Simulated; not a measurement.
**ClFGeH₃NO: density, localisation and related maps**

```yaml
atoms:
  - { symbol: Cl, position_ang: [-0.9791, -1.0806, -2.5880] }
  - { symbol: F, position_ang: [-1.4319, -1.1005, 0.4713] }
  - { symbol: Ge, position_ang: [-2.3292, -0.5821, -0.9390] }
  - { symbol: N, position_ang: [-1.6392, 1.3937, -0.6730] }
  - { symbol: O, position_ang: [-3.9747, -0.5164, -1.0162] }
  - { symbol: H, position_ang: [-2.4613, 1.9945, -0.5914] }
  - { symbol: H, position_ang: [-1.0975, 1.4343, 0.1917] }
  - { symbol: H, position_ang: [-1.0602, 1.7068, -1.4531] }
```

Geometry: B3LYP/6-31G*.

Level of theory: isolated molecule in a Gaussian basis; Kohn-Sham density functional theory, functional PBE0.

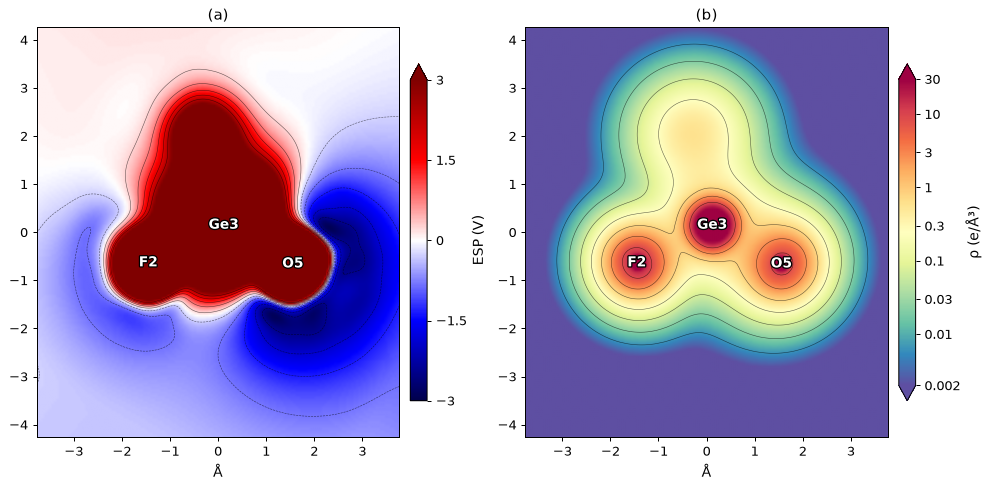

Figure 1. (a) molecular electrostatic potential; (b) electron density on the plane of atoms F2, Ge3 and O5.

Question: Describe what can be read from this map.

Answer: The plane passes through F, Ge and O nuclei. Ge–O (1.65 Å): ρ is about 1.3 e/Å³ halfway. Ge–F (1.75 Å): ρ is about 0.96 e/Å³ halfway. In this plane, outside the dense part of the molecule, the potential is most negative (−2.9 V) near O5.

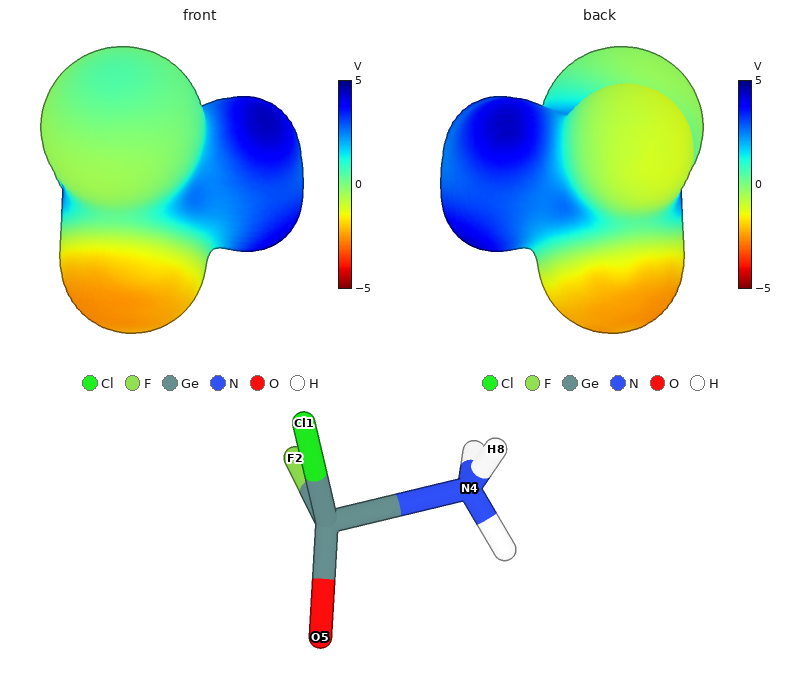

Figure 2. The electrostatic potential painted on the density surface at 0.004 e/bohr³, seen from the front and from behind; red is negative and blue positive. The bare structure is drawn below in the same view.

Question: Which sites attract a positive test charge, and which a negative one?

Answer: A positive charge is drawn to the negative regions and a negative charge to the positive ones. The most negative region (about −2.6 V) lies over O5, the most positive (about +4.4 V) over H6, H7 and H8. Cl1 shows a σ-hole: about +0.5 V at the tip opposite its bond, against about −0.1 V on its flanks. O5 is a likely acceptor of a hydrogen bond.

Question: What dipole moment does the calculation give?

Answer: Its dipole moment is 6.90 D.

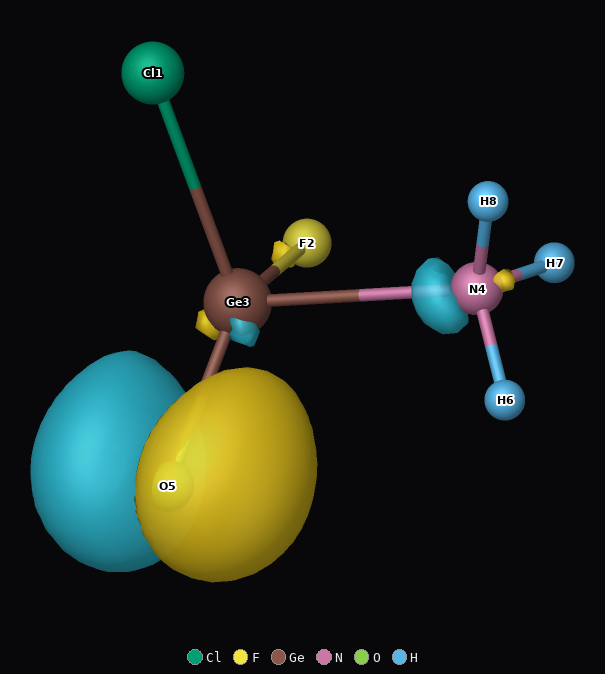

Figure 3. The HOMO−1 at ±0.2 Å⁻³ᐟ² (yellow and cyan are the two phases), seen at a tilt.

Question: Where does this orbital lie, and at what energy?

Answer: By Hirshfeld shares it lies mainly on O5 (about 80 %) and Ge3 (about 15 %); largely a lone pair of O5. Its energy is −7.82 eV.

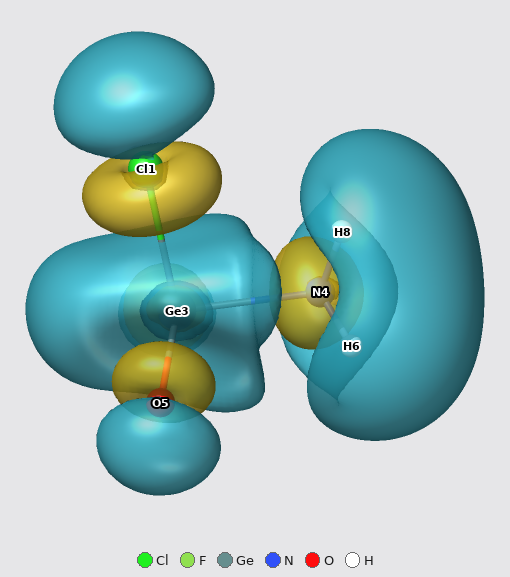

Figure 4. The LUMO at ±0.06 Å⁻³ᐟ² (yellow and cyan are the two phases), seen at a tilt.

Question: Where does this orbital lie, and at what energy?

Answer: It lies mainly on Ge3 (about 30 %), Cl1 (about 20 %), O5 (about 10 %), H7 (about 10 %), H8 (about 10 %) and N4 (about 10 %). Its energy is −1.51 eV.

Timing: the run behind this (8 atoms in its input) took 46 s of wall time on one thread of AMD EPYC (Zen 3). Launch command: `dft run input.yaml --threads 1 --pin off --max-ram 2610MiB --events-out events.jsonl --progress --plain --runs-dir runs`. The host was shared with other jobs. The program was a development build.
